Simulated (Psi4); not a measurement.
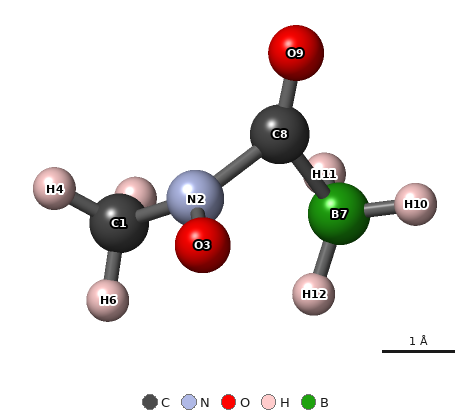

The input geometry (ball-and-stick view, seen at a tilt; atoms are numbered from 1 in the order of the input). Bond lengths as drawn: B–C 1.68 Å, B–H 1.18 to 1.19 Å, C–H 1.09 Å, C–N 1.46 to 1.56 Å, C–O 1.18 Å and N–O 1.24 Å.

C2H6BNO2: interaction calculation (part 1 of 2)

The run: interaction calculation of C2H6BNO2. Method and program: PBE0/STO-3G, RKS, dispersion D3M(BJ) (Psi4 1.11).

The geometry comes from this level: GFN2-xTB.

**Input file (calc.inp)**
```
memory 1600 MB

molecule {
  0 1
  C      1.005230     0.083410    -1.122640
  N      0.746780    -0.527420     0.175190
  O      1.630810    -0.468290     1.047870
  H      1.590500    -0.636940    -1.698930
  H      0.078610     0.301400    -1.643900
  H      1.600160     0.987450    -0.992970
  --
  0 1
  B     -1.318350     0.617420     0.888760
  C     -0.702770    -0.918250     0.582430
  O     -1.235680    -1.970180     0.623160
  H     -1.762080     0.409700     1.964370
  H     -2.079400     0.614230    -0.026040
  H     -0.592920     1.548130     0.864270
  symmetry c1
  no_reorient
  no_com
}

set basis STO-3G

E, wfn = energy('pbe0-d3mbj', bsse_type=['cp', 'nocp'], return_wfn=True)
```

Launch command:
```bash
psi4 -n 1 calc.inp calc.out
```

**What the program printed**
```
Psi4 1.11 release

  //>>>>>>>>>>>>>>>>>>>>>>>>>>>>>>>>>>>//
  //   ManyBody Setup: N-Body Levels 2 //
  //<<<<<<<<<<<<<<<<<<<<<<<<<<<<<<<<<<<//

    Model chemistry "(auto)" (§A):          5
        Number of 1-body computations:      4 (nocp: 2, cp: 2, vmfc_compute: 0)
        Number of 2-body computations:      1 (nocp: 1, cp: 1, vmfc_compute: 0)

    -----------------------------------------------------------------------
                               Psi4 1.11 release

    h
    h
    h

    -----------------------------------------------------------------------

    Memory:     1.5 GiB
    Threads:    1
                ecpint, einsums, f̶o̶r̶t̶e̶, gauxc, gcp, g̶d̶m̶a̶, geometric, g̶p̶u̶_̶d̶f̶c̶c̶,
                i̶n̶t̶e̶g̶r̶a̶t̶o̶r̶x̶x̶, i̶p̶i̶, libefp, m̶d̶i̶, m̶p̶2̶d̶, m̶r̶c̶c̶, ooo,
                o̶p̶e̶n̶f̶e̶r̶m̶i̶o̶n̶p̶s̶i̶4̶, pcmsolver, p̶s̶i̶4̶f̶o̶c̶k̶c̶i̶, p̶s̶i̶x̶a̶s̶,
                p̶y̶e̶i̶n̶s̶u̶m̶s̶, r̶e̶s̶p̶, s̶i̶m̶i̶n̶t̶, s̶n̶s̶m̶p̶2̶,
                v̶2̶r̶d̶m̶_̶c̶a̶s̶s̶c̶f̶

   => Loading Basis Set <=

    Name: STO-3G
    Role: ORBITAL
    Keyword: BASIS

   => PBE0-D3M(BJ): Empirical Dispersion <=

        s6 =       1.000000
        s8 =       0.528823
        a1 =       0.007912
        a2 =       6.162326

         ---------------------------------------------------------
                                   SCF
                              RKS Reference
                        1 Threads,   1525 MiB Core
         ---------------------------------------------------------

  ==> Geometry <==

    Molecular point group: c1
    Full point group: C1

    Geometry (in Bohr), charge = 0, multiplicity = 1:

       Center              X                  Y                   Z               Mass
    ------------   -----------------  -----------------  -----------------  -----------------
         C            1.899609393094     0.157622056124    -2.121482137484    12.000000000000
         N            1.411209675969    -0.996679353089     0.331061119919    14.003074004430
         O            3.081784262658    -0.884939847291     1.980187315084    15.994914619570
         H            3.005609402541    -1.203642158349    -3.210512406324     1.007825032230
         H            0.148551370722     0.569563454213    -3.106520777640     1.007825032230
         H            3.023864156913     1.866010062583    -1.876441350796     1.007825032230

  Running in c1 symmetry.

  Rotational constants: A =      0.42613  B =      0.21096  C =      0.14895 [cm^-1]
  Rotational constants: A =  12774.94727  B =   6324.35615  C =   4465.45368 [MHz]
  Nuclear repulsion =   69.512751001603590

  Charge       = 0
  Multiplicity = 1
  Electrons    = 24
  Nalpha       = 12
  Nbeta        = 12

  ==> Algorithm <==

  SCF Algorithm Type is DF.
  DIIS enabled.
  MOM disabled.
  Fractional occupation disabled.
  Guess Type is SAD.
  Energy threshold   = 1.00e-06
  Density threshold  = 1.00e-06
  Integral threshold = 1.00e-12

  ==> Primary Basis <==

  Basis Set: STO-3G
    Blend: STO-3G
    Number of shells: 12
    Number of basis functions: 18
    Number of Cartesian functions: 18
    Spherical Harmonics?: true
    Max angular momentum: 1

  ==> DFT Potential <==

   => LibXC <=

    Version 7.1.2

   => Composite Functional: PBE0-D3MBJ2B <=

    PBE0-d3mbj2b Hyb-GGA Exchange-Correlation Functional

    Deriv               =              1
    GGA                 =           TRUE
    Meta                =          FALSE

    Exchange Hybrid     =           TRUE
    MP2 Hybrid          =          FALSE

   => Exchange Functionals <=

    0.7500   Perdew, Burke & Ernzerhof

   => Exact (HF) Exchange <=

    0.2500               HF

   => Correlation Functionals <=

    1.0000   Perdew, Burke & Ernzerhof

   => LibXC Density Thresholds  <==

    XC_HYB_GGA_XC_PBEH:  1.00E-15

   => Molecular Quadrature <=

    Radial Scheme          =       TREUTLER
    Pruning Scheme         =           NONE
    Nuclear Scheme         =       TREUTLER

    Blocking Scheme        =         OCTREE
    BS radius alpha        =              1
    Pruning alpha          =              1
    Radial Points          =             75
    Spherical Points       =            302
    Total Points           =         128775
    Total Blocks           =           1040
    Max Points             =            256
    Max Functions          =             18
    Weights Tolerance      =       1.00E-15

   => Loading Basis Set <=

    Name: (STO-3G AUX)
    Role: JKFIT
    Keyword: DF_BASIS_SCF

  ==> Integral Setup <==

  DFHelper Memory: AOs need 0.001 GiB; user supplied 1.056 GiB.
  SCF_SUBTYPE=INCORE selected. In-core MEM_DF algorithm will be used.
  Using in-core AOs.

  ==> MemDFJK: Density-Fitted J/K Matrices <==

    J tasked:                   Yes
    K tasked:                   Yes
    wK tasked:                   No
    Memory [MiB]:              1081
    Algorithm:                 Core
    Schwarz Cutoff:           1E-12
    Mask sparsity (%):       0.6173
    Fitting Condition:        1E-10

   => Auxiliary Basis Set <=

  Basis Set: (STO-3G AUX)
    Blend: DEF2-UNIVERSAL-JKFIT
    Number of shells: 93
    Number of basis functions: 283
    Number of Cartesian functions: 335
    Spherical Harmonics?: true
    Max angular momentum: 4

  Cached 100.0% of DFT collocation blocks in 0.061 [GiB].

  Minimum eigenvalue in the overlap matrix is 2.2267049300E-01.
  Reciprocal condition number of the overlap matrix is 9.8130067835E-02.
    Using symmetric orthogonalization.

  ==> Pre-Iterations <==

  SCF Guess: Superposition of Atomic Densities via on-the-fly atomic UHF (no occupation information).

   -------------------------
    Irrep   Nso     Nmo
   -------------------------
     A         18      18
   -------------------------
    Total      18      18
   -------------------------

  ==> Iterations <==

                           Total Energy        Delta E     RMS |[F,P]|

   @DF-RKS iter SAD:  -166.02734206809859   -1.66027e+02   0.00000e+00
   @DF-RKS iter   1:  -167.36752030809964   -1.34018e+00   1.08513e-02 DIIS/ADIIS
   @DF-RKS iter   2:  -167.30621139346411    6.13089e-02   2.18718e-02 DIIS/ADIIS
   @DF-RKS iter   3:  -167.39175115166881   -8.55398e-02   1.01794e-03 DIIS/ADIIS
   @DF-RKS iter   4:  -167.39189703269318   -1.45881e-04   5.36976e-04 DIIS/ADIIS
   @DF-RKS iter   5:  -167.39195328547993   -5.62528e-05   3.58040e-05 DIIS
   @DF-RKS iter   6:  -167.39195361817707   -3.32697e-07   5.21891e-06 DIIS
   @DF-RKS iter   7:  -167.39195362862051   -1.04434e-08   7.83096e-07 DIIS
  Energy and wave function converged.

  ==> Post-Iterations <==

   Electrons on quadrature grid:
      Ntotal   =   23.9999939214 ; deviation = -6.079e-06

    Orbital Energies [Eh]
    ---------------------

    Doubly Occupied:

       1A    -19.019039     2A    -14.275291     3A    -10.093389
       4A     -1.106852     5A     -0.780346     6A     -0.582982
       7A     -0.444340     8A     -0.437241     9A     -0.414457
      10A     -0.321978    11A     -0.306063    12A     -0.121168

    Virtual:

      13A      0.028572    14A      0.356206    15A      0.429420
      16A      0.452035    17A      0.480523    18A      0.556710

    Final Occupation by Irrep:
              A
    DOCC [    12 ]
    NA   [    12 ]
    NB   [    12 ]

  @DF-RKS Final Energy:  -167.39195362862051

   => Energetics <=

    Nuclear Repulsion Energy =             69.5127510016035899
    One-Electron Energy =                -366.1770194936672169
    Two-Electron Energy =                 145.8359955053911960
    DFT Exchange-Correlation Energy =     -16.5611169892108379
    Empirical Dispersion Energy =          -0.0025636527372541
    VV10 Nonlocal Energy =                  0.0000000000000000
    Total Energy =                       -167.3919536286205130

Computation Completed

Properties will be evaluated at   0.000000,   0.000000,   0.000000 [a0]

Properties computed using the SCF density matrix

 Multipole Moments:

 ------------------------------------------------------------------------------------
     Multipole            Electronic (a.u.)      Nuclear  (a.u.)        Total (a.u.)
 ------------------------------------------------------------------------------------

 L = 1.  Multiply by 2.5417464519 to convert [e a0] to [Debye]
 Dipole X            :        -51.9235685           52.1084231            0.1848546
 Dipole Y            :         12.1735807          -11.8786106            0.2949702
 Dipole Z            :          2.1241788           -2.7634410           -0.6392622
 Magnitude           :                                                    0.7278975

 ------------------------------------------------------------------------------------

	total time  =          3 seconds =       0.05 minutes

    Psi4 run time: 0:00:03.19

    -----------------------------------------------------------------------
                               Psi4 1.11 release

    h
    h
    h

    -----------------------------------------------------------------------

    Memory:     1.5 GiB
    Threads:    1
                ecpint, einsums, f̶o̶r̶t̶e̶, gauxc, gcp, g̶d̶m̶a̶, geometric, g̶p̶u̶_̶d̶f̶c̶c̶,
                i̶n̶t̶e̶g̶r̶a̶t̶o̶r̶x̶x̶, i̶p̶i̶, libefp, m̶d̶i̶, m̶p̶2̶d̶, m̶r̶c̶c̶, ooo,
                o̶p̶e̶n̶f̶e̶r̶m̶i̶o̶n̶p̶s̶i̶4̶, pcmsolver, p̶s̶i̶4̶f̶o̶c̶k̶c̶i̶, p̶s̶i̶x̶a̶s̶,
                p̶y̶e̶i̶n̶s̶u̶m̶s̶, r̶e̶s̶p̶, s̶i̶m̶i̶n̶t̶, s̶n̶s̶m̶p̶2̶,
                v̶2̶r̶d̶m̶_̶c̶a̶s̶s̶c̶f̶

  ==> Geometry <==

    Molecular point group: c1
    Full point group: C1

    Geometry (in Bohr), charge = 0, multiplicity = 1:

       Center              X                  Y                   Z               Mass
    ------------   -----------------  -----------------  -----------------  -----------------
         B           -2.491320437497     1.166754704380     1.679512991262    11.009305360000
         C           -1.328042829188    -1.735241014702     1.100633187250    12.000000000000
         O           -2.335096778706    -3.723100617855     1.177601732340    15.994914619570
         H           -3.329848611147     0.774220793600     3.712121309066     1.007825032230
         H           -3.929496505277     1.160726478040    -0.049208468307     1.007825032230
         H           -1.120456414306     2.925541706605     1.633233598449     1.007825032230

  Running in c1 symmetry.

  Rotational constants: A =      0.39795  B =      0.14021  C =      0.10667 [cm^-1]
  Rotational constants: A =  11930.23994  B =   4203.42481  C =   3197.95148 [MHz]
  Nuclear repulsion =   55.021635317451413

  Charge       = 0
  Multiplicity = 1
  Electrons    = 22
  Nalpha       = 11
  Nbeta        = 11

   => Molecular Quadrature <=

    Radial Scheme          =       TREUTLER
    Pruning Scheme         =           NONE
    Nuclear Scheme         =       TREUTLER

    Blocking Scheme        =         OCTREE
    BS radius alpha        =              1
    Pruning alpha          =              1
    Radial Points          =             75
    Spherical Points       =            302
    Total Points           =         128530
    Total Blocks           =           1022
    Max Points             =            255
    Max Functions          =             18
    Weights Tolerance      =       1.00E-15

   => Auxiliary Basis Set <=

  Basis Set: (STO-3G AUX)
    Blend: DEF2-UNIVERSAL-JKFIT
    Number of shells: 93
    Number of basis functions: 281
    Number of Cartesian functions: 331
    Spherical Harmonics?: true
    Max angular momentum: 4

  Cached 100.0% of DFT collocation blocks in 0.061 [GiB].

  Minimum eigenvalue in the overlap matrix is 2.1263600200E-01.
  Reciprocal condition number of the overlap matrix is 9.6088572967E-02.
    Using symmetric orthogonalization.

  ==> Iterations <==

                           Total Energy        Delta E     RMS |[F,P]|

   @DF-RKS iter SAD:  -136.42556289992612   -1.36426e+02   0.00000e+00
   @DF-RKS iter   1:  -137.90284739022979   -1.47728e+00   1.34579e-02 DIIS/ADIIS
   @DF-RKS iter   2:  -137.87755771060120    2.52897e-02   1.99800e-02 DIIS/ADIIS
   @DF-RKS iter   3:  -137.94933288698681   -7.17752e-02   5.64624e-03 DIIS/ADIIS
   @DF-RKS iter   4:  -137.95476476630085   -5.43188e-03   2.22460e-03 DIIS/ADIIS
   @DF-RKS iter   5:  -137.95580614474702   -1.04138e-03   1.62102e-04 DIIS/ADIIS
   @DF-RKS iter   6:  -137.95581315094955   -7.00620e-06   1.77840e-05 DIIS
   @DF-RKS iter   7:  -137.95581327055640   -1.19607e-07   2.75084e-06 DIIS
   @DF-RKS iter   8:  -137.95581327364386   -3.08745e-09   3.05174e-07 DIIS
  Energy and wave function converged.

  ==> Post-Iterations <==

   Electrons on quadrature grid:
      Ntotal   =   22.0000058794 ; deviation = 5.879e-06

    Final Occupation by Irrep:
              A
    DOCC [    11 ]
    NA   [    11 ]
    NB   [    11 ]

  @DF-RKS Final Energy:  -137.95581327364386

   => Energetics <=

    Nuclear Repulsion Energy =             55.0216353174514126
    One-Electron Energy =                -295.5109111220065188
    Two-Electron Energy =                 116.9166325984202217
    DFT Exchange-Correlation Energy =     -14.3799781737147523
    Empirical Dispersion Energy =          -0.0031918937941829
    VV10 Nonlocal Energy =                  0.0000000000000000
    Total Energy =                       -137.9558132736438552

Computation Completed

Properties will be evaluated at   0.000000,   0.000000,   0.000000 [a0]

Properties computed using the SCF density matrix

 Multipole Moments:

 ------------------------------------------------------------------------------------
     Multipole            Electronic (a.u.)      Nuclear  (a.u.)        Total (a.u.)
 ------------------------------------------------------------------------------------

 L = 1.  Multiply by 2.5417464519 to convert [e a0] to [Debye]
 Dipole X            :         47.7981708          -47.4854349            0.3127358
 Dipole Y            :         28.5303285          -29.5019885           -0.9716600
 Dipole Z            :        -29.8947863           29.7183244           -0.1764619
 Magnitude           :                                                    1.0358888

 ------------------------------------------------------------------------------------

	total time  =          2 seconds =       0.03 minutes

    Psi4 run time: 0:00:02.72

    -----------------------------------------------------------------------
                               Psi4 1.11 release

    h
    h
    h

    -----------------------------------------------------------------------
```

Run time: the Psi4 run behind this (12 atoms in its input) took 29 s on one thread of Intel Xeon Platinum 8259CL (Skylake/Cascade Lake). The host was shared, so the time is rough.
